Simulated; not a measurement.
## Run report: BeGe, geometry relaxation (part 1 of 2)

The run: geometry relaxation of BeGe (P1, 8 atoms in the cell). Method and program: DFT PBE, scalar-relativistic, plane waves, PAW, no spin polarisation.

The structure was made by swapping elements on the sites of another compound; it need not be a known phase. It belongs to a series of runs on one base structure; here: nickel arsenide type (P6_3/mmc, No. 194); cell x2, atoms moved at random (sigma 0.05 Å) and cell strained at random (1.5 %), then relaxed without symmetry. Figures and captions count atoms from 1; the log counts them from 0 in places.

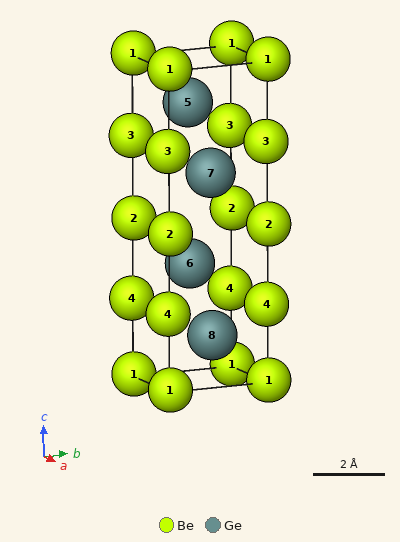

Figure 1. The input geometry (spheres-only view of the cell of the calculation, set on other vectors, seen slightly off an axis; atoms are numbered from 1 in the order of the input).

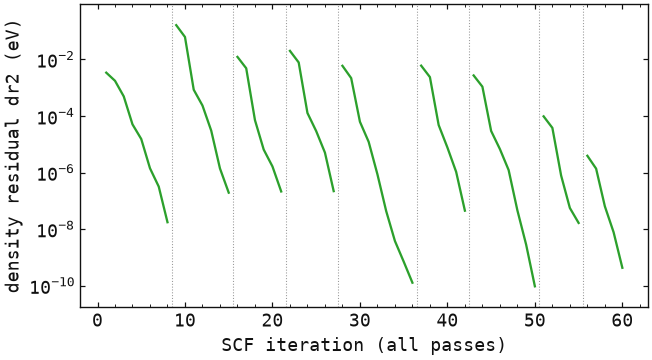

Figure 2. Convergence of the self-consistent field: density residual dr2 against the SCF iteration. The dotted lines part the SCF passes of the relaxation: geometry steps, rejected trials and re-solves on a re-selected basis. The 9 passes take 5 to 9 iterations each, 60 in all.

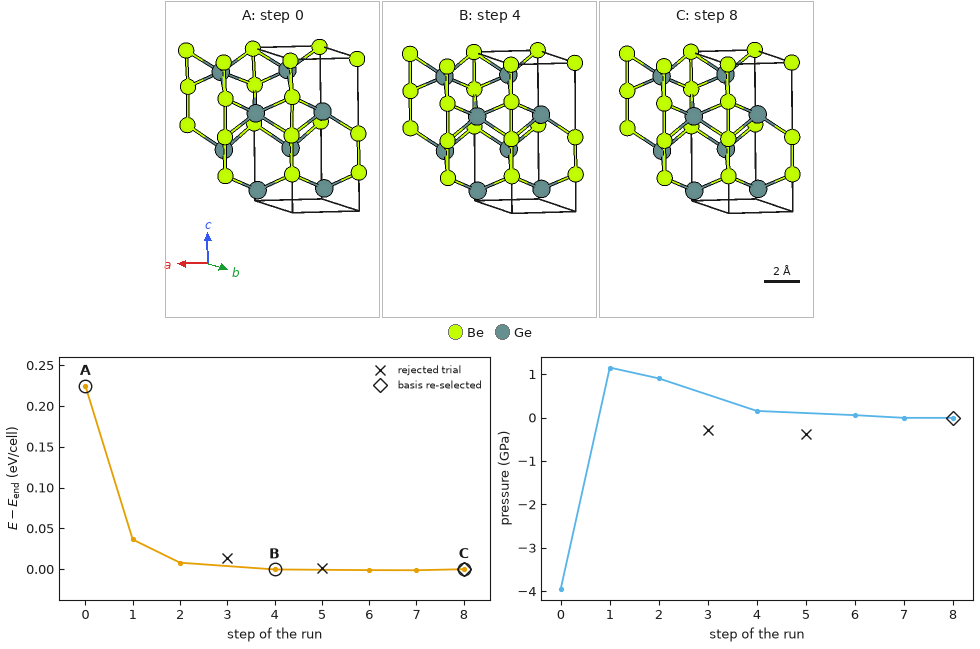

Figure 3. Frames of the relaxation (ball-and-stick view of the cell of the calculation, repeated 2 × 1 × 1, seen at an oblique angle) above the curves, on which the letters mark them (the first geometry is step 0 here and step 1 in the log).

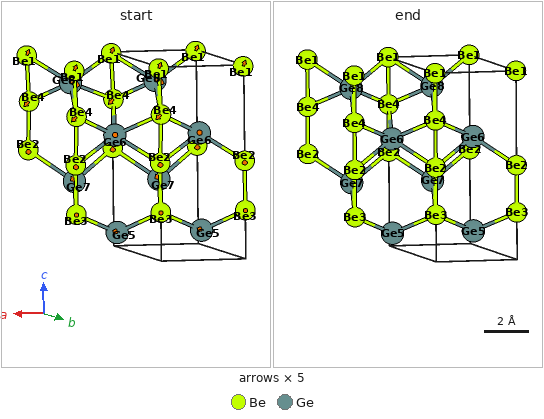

Figure 4. Before (left) and after (right) the relaxation, at one scale (ball-and-stick view of the cell of the calculation, repeated 2 × 1 × 1, seen at an oblique angle). The orange arrows give the displacements (without the part carried along by the change of the cell), magnified 5 times. Over 7 geometry steps the energy falls by 0.226 eV per cell of the calculation. Largest force component: 0.43 eV/Å at the start, 0.0028 eV/Å at the end. The pressure goes from −3.94 to −0.01 GPa. The line search rejected the trial steps at points 3, 5 (counted from 0) and went back. The atom that moves furthest relative to the cell is Ge8 (0.13 Å). Largest moves by element: Ge 0.13 Å, Be 0.07 Å. The volume changes by −5.5 %, with a 3.876 → 3.709 Å (−4.3 %), b 3.783 → 3.832 Å (+1.3 %), c 9.113 → 8.852 Å (−2.9 %), α 89.6° → 90.0°, β 89.4° → 90.0°, γ 118.5° → 118.1°. Distances before and after: Be4–Ge8 2.622 → 2.477 Å, Be1–Ge5 2.605 → 2.477 Å, Be1–Be3 2.340 → 2.213 Å, Be2–Ge7 2.528 → 2.408 Å. Among the angles that change: Be2–Ge7–Be2 94.7° → 102.5°, Be1–Ge8–Be4 127.5° → 120.2°, Be1–Ge8–Be4 124.9° → 132.2°. The space group (tolerance 0.01 Å) goes from P1 (No. 1) to P2_1/m (No. 11). A last SCF at the same geometry on a re-selected plane-wave basis shifts the energy by +1.3 meV per cell of the calculation. (Atoms are counted from 1 in the order of the input.)

These pictures come from the run below.

Input
```yaml
crystal:
  lattice:
    - [3.8754824591, 0.0754717145, 0.020488933]
    - [-1.8723808075, 3.2875438246, 0.014248111]
    - [0.0481013658, 0.0663960013, 9.1121422314]
  atoms:
    - { symbol: Be, position: [0.008756999, 0.0022695248, -0.0069282748] }
    - { symbol: Be, position: [0.0081483654, 1.0117259819, 0.506346698] }
    - { symbol: Be, position: [-0.0079474496, 0.9855927722, 0.2499168949] }
    - { symbol: Be, position: [-0.0126781811, 1.0028349994, 0.7561089176] }
    - { symbol: Ge, position: [0.3227139285, 0.6479971588, 0.1237182663] }
    - { symbol: Ge, position: [0.3392945353, 0.651925806, 0.6261282473] }
    - { symbol: Ge, position: [0.6600736719, 0.3593122158, 0.3684349427] }
    - { symbol: Ge, position: [0.6816381306, 0.3383415411, 0.8762743079] }
basis:
  ecutwfc: 420
kpoints:
  mp_grid: { grid: [6, 6, 4] }
hamiltonian:
  xc: pbe
scf:
  occupations: { method: gaussian, width: 0.1 }
output:
  forces: true
  stress: true
  eigenvalues: true
relax:
  adjacent_minimum: "off"
  f_tol: 0.015
  max_steps: 120
  cell: { stress_tol: 0.15 }
```

Launch command:
```bash
dft run input.yaml --threads 1 --pin off --max-ram 2560MiB --backend cpu --events-out ev --progress --plain --runs-dir out
```

Output
```
Engine: dft, aarch64-unknown-linux-gnu
Pseudopotentials: kind: paw
Pseudopotential: Be, paw, valence charge 2, recommended cutoff 420 eV (normal), Be.paw
Pseudopotential: Ge, paw, valence charge 14, recommended cutoff 420 eV (normal), Ge.paw
Functional definition: PBE
  parameter kappa = 0.804
  parameter beta = 0.06672455060314922
  exchange = pbe_x(kappa = kappa, mu = beta*pi^2/3)
  correlation = pbe_c(beta = beta)
Crystal: 8 atoms, lattice volume = 117.374 Å³
Basis set: ecut = 420 eV, 2303 PW (Γ), exchange–correlation on 54×54×128 points (8 copies of the dense FFT grid, shifted against one another)
Bands: 40, of which v1, the nominal top of the filled ones, is band 32 counted from 1 (31 counted from 0)
Symmetry: 1 space group operations
Space group: P1 (ITA 1), of the structure as read, at distance tolerance 4.9e-5 Å
k-points: 76 of 144 (time reversal used)
Non-local potential: Be, projectors of the file, l = 0: 2, l = 1: 2, l = 2: 1
Non-local potential: Ge, projectors of the file, l = 0: 2, l = 1: 2, l = 2: 3, l = 3: 1
PAW form: soft (Blöchl's): semilocal exchange-correlation on the pseudo side does not see the compensation charge
PAW one-centre angular grid: Be, 110 points (default); XC on 64 Gauss nodes
PAW one-centre angular grid: Ge, 590 points (default); XC on 64 Gauss nodes
Initial density: superposition of atomic densities (neutral atoms: chi_scale 0, normalization atom), corrected by the library's trained network
Initial wavefunctions: pseudopotential atomic-orbital guess
Functional: x = pbe(κ = 0.804, μ = 0.2195149727645171), c = pbe(β = 0.06672455060314922)
SCF iter   1: F=—  HF=-17548.934991 eV  |F-HF|=—  |Δ(HF+E_count)|=         —  Δρ=1.60e-3  dr2=3.41e-3  ethr=1.77e-3  ⟨swp⟩=8.0  Hψ=13179  notcnv=0  defer=14
preconditioner: auto → Kerker (q_TF=auto, 2.466 Å⁻¹)  [metal: Δε(μ)=0.005 eV  Ē_g=20.174 eV  σ=0.100 eV  W_gap=0.03  n_scr=36 (ndim 8)  ℏωp=27.4 eV  f_vac=0.000  D(μ)=3.49/eV (n_scr^D=26)]
SCF iter   2: F=—  HF=-17548.933757 eV  |F-HF|=—  |Δ(HF+E_count)|=   1.23e-3  Δρ=1.14e-3  dr2=1.76e-3  ethr=5.32e-6  ⟨swp⟩=2.1  Hψ=5932  notcnv=0  defer=15
SCF iter   3: F=—  HF=-17548.933636 eV  |F-HF|=—  |Δ(HF+E_count)|=   1.22e-4  Δρ=5.69e-4  dr2=4.94e-4  ethr=2.75e-6  ⟨swp⟩=2.0  Hψ=4717  notcnv=0  defer=15
SCF iter   4: F=—  HF=-17548.933717 eV  |F-HF|=—  |Δ(HF+E_count)|=   8.17e-5  Δρ=1.86e-4  dr2=5.07e-5  ethr=7.73e-7  ⟨swp⟩=2.0  Hψ=3789  notcnv=0  defer=15
SCF iter   5: F=—  HF=-17548.933748 eV  |F-HF|=—  |Δ(HF+E_count)|=   3.05e-5  Δρ=9.39e-5  dr2=1.54e-5  ethr=7.92e-8  ⟨swp⟩=2.0  Hψ=4500  notcnv=0  defer=15
SCF iter   6: F=—  HF=-17548.933746 eV  |F-HF|=—  |Δ(HF+E_count)|=   1.39e-6  Δρ=3.11e-5  dr2=1.42e-6  ethr=2.41e-8  ⟨swp⟩=2.0  Hψ=5306  notcnv=0  defer=15
SCF iter   7: F=—  HF=-17548.933746 eV  |F-HF|=—  |Δ(HF+E_count)|=   8.16e-7  Δρ=1.55e-5  dr2=3.20e-7  ethr=2.23e-9  ⟨swp⟩=2.0  Hψ=5289  notcnv=0  defer=15
SCF iter   8: F=-17548.933745 eV  HF=-17548.933745 eV  |F-HF|=1.46e-8  |Δ(HF+E_count)|=   1.37e-7  Δρ=2.50e-6  dr2=1.76e-8  ethr=1.56e-10  ⟨swp⟩=8.3  Hψ=11986  notcnv=0
SCF 1 converged in 8 iterations: F = -17548.933745 eV  dr2 = 1.76e-8
  greatest PAW one-centre occupation: 0.998 electrons in one spin orbital (limit 2), on the Ge atom at site 5 (counted from 0), in its partial waves of l = 2
relax step   1: F+E_penalty+E_count = -17548.93374545 eV  Δ(F+E_penalty+E_count) = +0.000e0 eV  max|allowed force component| = 4.338e-1 eV/Å  Δτ_max = 0.0000 Å  P = -3.939 GPa  Ω = 117.374 Å³  (8 SCF iters, dr2 threshold 1.00e-7 eV, accepted)
Crystal: 8 atoms, lattice volume = 109.343 Å³
Basis set: ecut = 420 eV, 2131 PW (Γ), exchange–correlation on 54×54×128 points (8 copies of the dense FFT grid, shifted against one another)
Initial density: handed on by an earlier stage of this run
Initial wavefunctions: those handed on with the density
iter 1 solved again at ethr=2.52e-4 eV; its pass at ethr=3.10e-3 eV (dr2=1.61e-1 eV) is discarded
SCF iter   1: F=—  HF=-17549.162090 eV  |F-HF|=—  |Δ(HF+E_count)|=         —  Δρ=8.43e-3  dr2=1.63e-1  ethr=2.52e-4  ⟨swp⟩=1.2  Hψ=14544  notcnv=0
preconditioner: auto → Kerker (q_TF=auto, 2.495 Å⁻¹)  [metal: Δε(μ)=0.009 eV  Ē_g=20.395 eV  σ=0.100 eV  W_gap=0.05  n_scr=36 (ndim 8)  ℏωp=28.4 eV  f_vac=0.000  D(μ)=3.74/eV (n_scr^D=36)]
SCF iter   2: F=—  HF=-17549.136394 eV  |F-HF|=—  |Δ(HF+E_count)|=   2.57e-2  Δρ=4.96e-3  dr2=6.23e-2  ethr=2.52e-4  ⟨swp⟩=1.0  Hψ=3041  notcnv=0
SCF iter   3: F=—  HF=-17549.122364 eV  |F-HF|=—  |Δ(HF+E_count)|=   1.40e-2  Δρ=9.33e-4  dr2=8.50e-4  ethr=9.73e-5  ⟨swp⟩=2.0  Hψ=3842  notcnv=0
SCF iter   4: F=—  HF=-17549.122008 eV  |F-HF|=—  |Δ(HF+E_count)|=   3.56e-4  Δρ=4.20e-4  dr2=2.35e-4  ethr=1.33e-6  ⟨swp⟩=2.0  Hψ=5442  notcnv=0
SCF iter   5: F=—  HF=-17549.121933 eV  |F-HF|=—  |Δ(HF+E_count)|=   7.47e-5  Δρ=1.34e-4  dr2=3.04e-5  ethr=3.67e-7  ⟨swp⟩=3.0  Hψ=5674  notcnv=0
SCF iter   6: F=—  HF=-17549.121938 eV  |F-HF|=—  |Δ(HF+E_count)|=   5.53e-6  Δρ=2.96e-5  dr2=1.40e-6  ethr=4.75e-8  ⟨swp⟩=2.0  Hψ=3925  notcnv=0
SCF iter   7: F=-17549.121939 eV  HF=-17549.121939 eV  |F-HF|=3.93e-7  |Δ(HF+E_count)|=   5.92e-7  Δρ=1.22e-5  dr2=1.95e-7  ethr=1.25e-9  ⟨swp⟩=6.3  Hψ=11926  notcnv=0
SCF 2 converged in 7 iterations: F = -17549.121939 eV  dr2 = 1.95e-7
  greatest PAW one-centre occupation: 0.998 electrons in one spin orbital (limit 2), on the Ge atom at site 4 (counted from 0), in its partial waves of l = 2
relax step   2: F+E_penalty+E_count = -17549.12193859 eV  Δ(F+E_penalty+E_count) = -1.882e-1 eV  max|allowed force component| = 1.891e-1 eV/Å  Δτ_max = 0.0792 Å  P = +1.153 GPa  Ω = 109.343 Å³  energy of the carried Pulay correction = +1.697e-3 eV  (7 SCF iters, dr2 threshold 8.00e-7 eV, accepted)
Crystal: 8 atoms, lattice volume = 109.676 Å³
Basis set: ecut = 420 eV, 2137 PW (Γ), exchange–correlation on 54×54×128 points (8 copies of the dense FFT grid, shifted against one another)
iter 1 solved again at ethr=2.09e-5 eV; its pass at ethr=3.10e-3 eV (dr2=1.34e-2 eV) is discarded
SCF iter   1: F=—  HF=-17549.151235 eV  |F-HF|=—  |Δ(HF+E_count)|=         —  Δρ=5.07e-3  dr2=1.23e-2  ethr=2.09e-5  ⟨swp⟩=1.3  Hψ=14521  notcnv=0
preconditioner: auto → Kerker (q_TF=auto, 2.494 Å⁻¹)  [metal: Δε(μ)=0.032 eV  Ē_g=20.477 eV  σ=0.100 eV  W_gap=0.18  n_scr=36 (ndim 8)  ℏωp=28.4 eV  f_vac=0.000  D(μ)=2.88/eV (n_scr^D=24)]
SCF iter   2: F=—  HF=-17549.150714 eV  |F-HF|=—  |Δ(HF+E_count)|=   5.21e-4  Δρ=2.88e-3  dr2=4.88e-3  ethr=1.92e-5  ⟨swp⟩=1.0  Hψ=3040  notcnv=0
SCF iter   3: F=—  HF=-17549.150434 eV  |F-HF|=—  |Δ(HF+E_count)|=   2.80e-4  Δρ=3.23e-4  dr2=7.16e-5  ethr=7.62e-6  ⟨swp⟩=2.2  Hψ=3476  notcnv=0
SCF iter   4: F=—  HF=-17549.150372 eV  |F-HF|=—  |Δ(HF+E_count)|=   6.12e-5  Δρ=7.62e-5  dr2=6.50e-6  ethr=1.12e-7  ⟨swp⟩=2.0  Hψ=5472  notcnv=0
SCF iter   5: F=—  HF=-17549.150368 eV  |F-HF|=—  |Δ(HF+E_count)|=   4.81e-6  Δρ=2.98e-5  dr2=1.65e-6  ethr=1.25e-9  ⟨swp⟩=6.4  Hψ=13625  notcnv=0
SCF iter   6: F=-17549.150367 eV  HF=-17549.150367 eV  |F-HF|=8.83e-8  |Δ(HF+E_count)|=   4.20e-7  Δρ=9.77e-6  dr2=2.15e-7  ethr=1.25e-9  ⟨swp⟩=4.7  Hψ=10433  notcnv=0
SCF 3 converged in 6 iterations: F = -17549.150367 eV  dr2 = 2.15e-7
relax step   3: F+E_penalty+E_count = -17549.15036717 eV  Δ(F+E_penalty+E_count) = -2.843e-2 eV  max|allowed force component| = 7.029e-2 eV/Å  Δτ_max = 0.0629 Å  P = +0.903 GPa  Ω = 109.676 Å³  energy of the carried Pulay correction = +1.625e-3 eV  (6 SCF iters, dr2 threshold 8.00e-7 eV, accepted)
Crystal: 8 atoms, lattice volume = 111.258 Å³
Basis set: ecut = 420 eV, 2181 PW (Γ), exchange–correlation on 54×54×128 points (8 copies of the dense FFT grid, shifted against one another)
iter 1 solved again at ethr=3.28e-5 eV; its pass at ethr=3.10e-3 eV (dr2=2.10e-2 eV) is discarded
SCF iter   1: F=—  HF=-17549.148654 eV  |F-HF|=—  |Δ(HF+E_count)|=         —  Δρ=5.30e-3  dr2=2.01e-2  ethr=3.28e-5  ⟨swp⟩=1.1  Hψ=15323  notcnv=0
preconditioner: auto → Kerker (q_TF=auto, 2.488 Å⁻¹)  [metal: Δε(μ)=0.012 eV  Ē_g=20.429 eV  σ=0.100 eV  W_gap=0.07  n_scr=36 (ndim 8)  ℏωp=28.2 eV  f_vac=0.000  D(μ)=2.13/eV (n_scr^D=6)]
SCF iter   2: F=—  HF=-17549.146167 eV  |F-HF|=—  |Δ(HF+E_count)|=   2.49e-3  Δρ=3.01e-3  dr2=7.83e-3  ethr=3.13e-5  ⟨swp⟩=1.0  Hψ=3040  notcnv=0
SCF iter   3: F=—  HF=-17549.144770 eV  |F-HF|=—  |Δ(HF+E_count)|=   1.40e-3  Δρ=4.16e-4  dr2=1.28e-4  ethr=1.22e-5  ⟨swp⟩=2.0  Hψ=3817  notcnv=0
SCF iter   4: F=—  HF=-17549.144651 eV  |F-HF|=—  |Δ(HF+E_count)|=   1.19e-4  Δρ=2.01e-4  dr2=2.93e-5  ethr=1.99e-7  ⟨swp⟩=2.0  Hψ=5475  notcnv=0
SCF iter   5: F=—  HF=-17549.144644 eV  |F-HF|=—  |Δ(HF+E_count)|=   7.15e-6  Δρ=5.96e-5  dr2=5.08e-6  ethr=4.57e-8  ⟨swp⟩=2.0  Hψ=4575  notcnv=0
SCF iter   6: F=-17549.144644 eV  HF=-17549.144644 eV  |F-HF|=2.68e-8  |Δ(HF+E_count)|=   3.63e-8  Δρ=1.23e-5  dr2=2.21e-7  ethr=1.25e-9  ⟨swp⟩=3.7  Hψ=11347  notcnv=0
SCF 4 converged in 6 iterations: F = -17549.144644 eV  dr2 = 2.21e-7
  greatest PAW one-centre occupation: 0.998 electrons in one spin orbital (limit 2), on the Ge atom at site 6 (counted from 0), in its partial waves of l = 2
relax step   4: F+E_penalty+E_count = -17549.14464423 eV  Δ(F+E_penalty+E_count) = +5.723e-3 eV  max|allowed force component| = 8.006e-2 eV/Å  Δτ_max = 0.0553 Å  P = -0.282 GPa  Ω = 111.258 Å³  energy of the carried Pulay correction = +1.282e-3 eV  (6 SCF iters, dr2 threshold 8.00e-7 eV, rejected (line search))
Crystal: 8 atoms, lattice volume = 110.673 Å³
iter 1 solved again at ethr=8.51e-6 eV; its pass at ethr=3.10e-3 eV (dr2=5.45e-3 eV) is discarded
SCF iter   1: F=—  HF=-17549.159435 eV  |F-HF|=—  |Δ(HF+E_count)|=         —  Δρ=3.58e-3  dr2=5.96e-3  ethr=8.51e-6  ⟨swp⟩=1.3  Hψ=15035  notcnv=0
preconditioner: auto → Kerker (q_TF=auto, 2.490 Å⁻¹)  [metal: Δε(μ)=0.021 eV  Ē_g=20.402 eV  σ=0.100 eV  W_gap=0.12  n_scr=36 (ndim 8)  ℏωp=28.2 eV  f_vac=0.000  D(μ)=2.85/eV (n_scr^D=24)]
SCF iter   2: F=—  HF=-17549.158960 eV  |F-HF|=—  |Δ(HF+E_count)|=   4.75e-4  Δρ=1.99e-3  dr2=2.19e-3  ethr=8.51e-6  ⟨swp⟩=1.0  Hψ=3040  notcnv=0
SCF iter   3: F=—  HF=-17549.158772 eV  |F-HF|=—  |Δ(HF+E_count)|=   1.87e-4  Δρ=2.95e-4  dr2=6.27e-5  ethr=3.43e-6  ⟨swp⟩=2.9  Hψ=5441  notcnv=0
SCF iter   4: F=—  HF=-17549.158663 eV  |F-HF|=—  |Δ(HF+E_count)|=   1.09e-4  Δρ=1.50e-4  dr2=1.22e-5  ethr=9.80e-8  ⟨swp⟩=2.0  Hψ=5472  notcnv=0
SCF iter   5: F=—  HF=-17549.158666 eV  |F-HF|=—  |Δ(HF+E_count)|=   2.23e-6  Δρ=2.44e-5  dr2=8.70e-7  ethr=1.91e-8  ⟨swp⟩=2.4  Hψ=5506  notcnv=0
SCF iter   6: F=—  HF=-17549.158664 eV  |F-HF|=—  |Δ(HF+E_count)|=   1.16e-6  Δρ=6.14e-6  dr2=4.38e-8  ethr=1.36e-9  ⟨swp⟩=2.0  Hψ=5474  notcnv=0
SCF iter   7: F=—  HF=-17549.158664 eV  |F-HF|=—  |Δ(HF+E_count)|=   1.01e-8  Δρ=1.64e-6  dr2=3.82e-9  ethr=6.84e-11  ⟨swp⟩=2.0  Hψ=5476  notcnv=0
SCF iter   8: F=—  HF=-17549.158664 eV  |F-HF|=—  |Δ(HF+E_count)|=   1.55e-9  Δρ=9.08e-7  dr2=7.16e-10  ethr=1.13e-12  ⟨swp⟩=4.6  Hψ=10951  notcnv=0
SCF iter   9: F=-17549.158664 eV  HF=-17549.158664 eV  |F-HF|=1.82e-11  |Δ(HF+E_count)|=  9.02e-10  Δρ=2.57e-7  dr2=1.28e-10  ethr=1.12e-12  ⟨swp⟩=4.0  Hψ=9482  notcnv=0
SCF 5 converged in 9 iterations: F = -17549.158664 eV  dr2 = 1.28e-10
relax step   5: F+E_penalty+E_count = -17549.15866438 eV  Δ(F+E_penalty+E_count) = -8.297e-3 eV  max|allowed force component| = 2.081e-2 eV/Å  Δτ_max = 0.0271 Å  P = +0.154 GPa  Ω = 110.673 Å³  energy of the carried Pulay correction = +1.408e-3 eV  (9 SCF iters, accepted)
Crystal: 8 atoms, lattice volume = 111.615 Å³
Basis set: ecut = 420 eV, 2193 PW (Γ), exchange–correlation on 54×54×128 points (8 copies of the dense FFT grid, shifted against one another)
iter 1 solved again at ethr=1.00e-5 eV; its pass at ethr=3.10e-3 eV (dr2=6.41e-3 eV) is discarded
SCF iter   1: F=—  HF=-17549.157381 eV  |F-HF|=—  |Δ(HF+E_count)|=         —  Δρ=3.96e-3  dr2=6.04e-3  ethr=1.00e-5  ⟨swp⟩=1.7  Hψ=14754  notcnv=0
preconditioner: auto → Kerker (q_TF=auto, 2.487 Å⁻¹)  [metal: Δε(μ)=0.023 eV  Ē_g=20.395 eV  σ=0.100 eV  W_gap=0.13  n_scr=36 (ndim 8)  ℏωp=28.1 eV  f_vac=0.000  D(μ)=2.72/eV (n_scr^D=22)]
SCF iter   2: F=—  HF=-17549.157363 eV  |F-HF|=—  |Δ(HF+E_count)|=   1.78e-5  Δρ=2.25e-3  dr2=2.38e-3  ethr=9.44e-6  ⟨swp⟩=1.0  Hψ=3040  notcnv=0
SCF iter   3: F=—  HF=-17549.157451 eV  |F-HF|=—  |Δ(HF+E_count)|=   8.77e-5  Δρ=2.68e-4  dr2=4.80e-5  ethr=3.71e-6  ⟨swp⟩=1.8  Hψ=3595  notcnv=0
SCF iter   4: F=—  HF=-17549.157404 eV  |F-HF|=—  |Δ(HF+E_count)|=   4.76e-5  Δρ=9.58e-5  dr2=7.72e-6  ethr=7.50e-8  ⟨swp⟩=2.0  Hψ=5458  notcnv=0
SCF iter   5: F=—  HF=-17549.157397 eV  |F-HF|=—  |Δ(HF+E_count)|=   6.61e-6  Δρ=2.31e-5  dr2=1.06e-6  ethr=1.21e-8  ⟨swp⟩=2.0  Hψ=5474  notcnv=0
SCF iter   6: F=-17549.157397 eV  HF=-17549.157397 eV  |F-HF|=1.04e-9  |Δ(HF+E_count)|=   5.39e-8  Δρ=5.16e-6  dr2=4.50e-8  ethr=5.17e-10  ⟨swp⟩=5.4  Hψ=11165  notcnv=0
SCF 6 converged in 6 iterations: F = -17549.157397 eV  dr2 = 4.50e-8
relax step   6: F+E_penalty+E_count = -17549.15739695 eV  Δ(F+E_penalty+E_count) = +1.267e-3 eV  max|allowed force component| = 1.522e-2 eV/Å  Δτ_max = 0.0411 Å  P = -0.378 GPa  Ω = 111.615 Å³  energy of the carried Pulay correction = +1.205e-3 eV  (6 SCF iters, dr2 threshold 3.31e-7 eV, rejected (line search))
Crystal: 8 atoms, lattice volume = 110.901 Å³
Basis set: ecut = 420 eV, 2185 PW (Γ), exchange–correlation on 54×54×128 points (8 copies of the dense FFT grid, shifted against one another)
iter 1 solved again at ethr=4.18e-6 eV; its pass at ethr=3.10e-3 eV (dr2=2.67e-3 eV) is discarded
```

Cost: the PBE cell relaxation behind this (8 atoms in its input) took 6.2 min of wall time on one thread of Arm Neoverse V1, with a peak memory of 0.54 GiB. The host was shared, so the time is rough. The program was a development build.
